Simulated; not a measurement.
**AlH$_{3}$OSi: density, localisation and related maps**

Input

```
crystal:
  periodic: [false, false, false]
  atoms:
    - {symbol: Al, position_ang: [0.012765, -1.039946, 0.378115]}
    - {symbol: O, position_ang: [-1.244939, -0.285256, -0.672814]}
    - {symbol: Si, position_ang: [-0.327817, 0.820670, -1.400666]}
    - {symbol: H, position_ang: [-0.010240, -0.574739, 1.881865]}
    - {symbol: H, position_ang: [1.010927, 0.279013, -0.518080]}
    - {symbol: H, position_ang: [0.587474, -2.407282, -0.149440]}
basis:
  gaussian: {orbitals: def2-TZVPD}
output: {forces: true, orbitals: {seedname: orbitals}}
hamiltonian: {xc: pbe0}
```

Command:

```sh
dft run input.yaml --threads 2 --pin off --max-ram 4350MiB --events-out events.jsonl --progress --plain --runs-dir runs
```

Geometry: B3LYP-D4/def2-TZVP.

All numbers below come from isolated molecule in a Gaussian basis; Kohn-Sham density functional theory, functional PBE0.

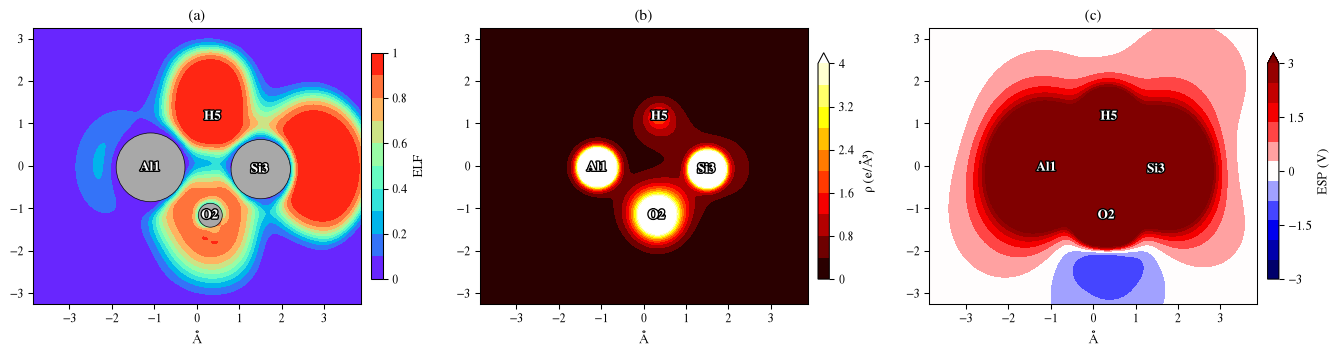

Figure 1. (a) ELF; (b) electron density; (c) electrostatic potential on the plane of atoms Si3, Al1 and H5. Grey discs cover the atomic cores in the ELF map.

Read the bonding off the picture.

Answer.
- Atoms in the plane: Al, O, Si and H.
- Si–O (1.61 Å): the density is about 1.3 e/Å³ at the midpoint; the ELF peaks at about 0.85 between the atoms (a polar covalent bond).
- Al–O (1.80 Å): ρ at the midpoint is about 0.72 e/Å³; the ELF peaks at about 0.85 in the valence shell of O, 0.6 Å from its nucleus, and is about 0.50 at the midpoint.
- Al–Si (2.60 Å): ρ is about 0.4 e/Å³ halfway, with its minimum of 0.31 e/Å³ about 0.9 Å from Al; the ELF is about 0.30 at the midpoint.
- Si–H (1.69 Å): ρ is about 0.56 e/Å³ halfway; the ELF climbs to about 1 towards the hydrogen, as it does in any bond to H.
- The ELF also peaks beside O2 and Si3, away from the bonds: lone-pair regions.
- In this plane, outside the dense part of the molecule, the potential is most negative (−1.2 V) near O2.

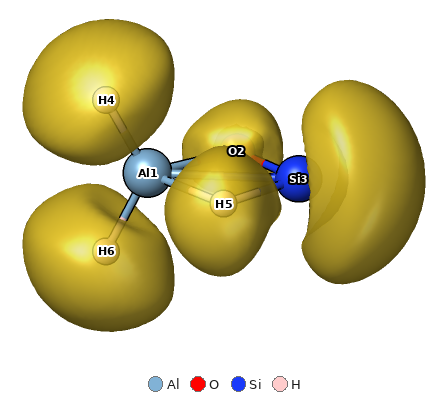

Figure 2. Isosurface of the electron localisation function at 0.75 (yellow), seen at a tilt. Core shells and regions of very low density are left out.

Identify the bonds, lone pairs and shells in this picture.

Answer. At this value the surface marks out three regions around hydrogen nuclei, one lobe on Si, pointing away from the bonds (lone pairs) and one region wrapped around O (its valence shell).

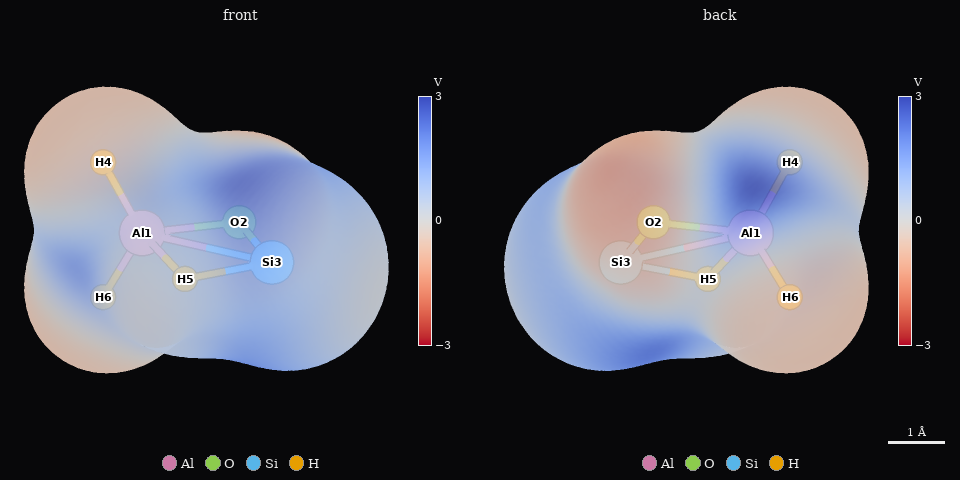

Figure 3. The electrostatic potential painted on the density surface at 0.002 e/bohr³, seen from the front and from behind; red is negative and blue positive.

Which sites attract a positive test charge, and which a negative one?

Answer. A positive charge is drawn to the negative regions and a negative charge to the positive ones. The most negative region (about −1.1 V) lies over O2, the most positive (about +2.6 V) over Al1. O2 is a likely acceptor of a hydrogen bond.

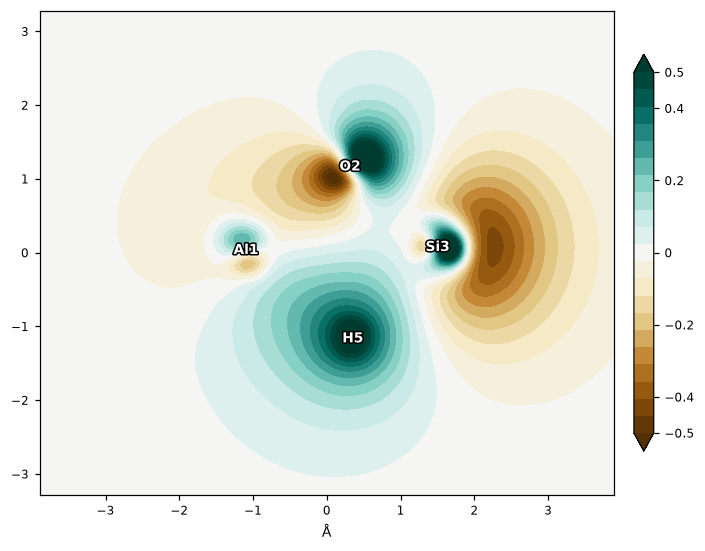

Figure 4. One frontier orbital on the plane of atoms Al1, Si3 and H5 (values in Å⁻³ᐟ²; the overall sign is arbitrary).

Which orbital is it: HOMO or LUMO?

Answer. The HOMO, at −7.80 eV. Its weight (Hirshfeld) is mainly on Si3 (about 60 %), H5 (about 15 %), O2 (about 10 %) and Al1 (about 10 %).

Timing: the run behind this (6 atoms in its input) took 2.8 s of wall time on 2 threads of Arm Neoverse V1. The host was shared, and the program was a development build.
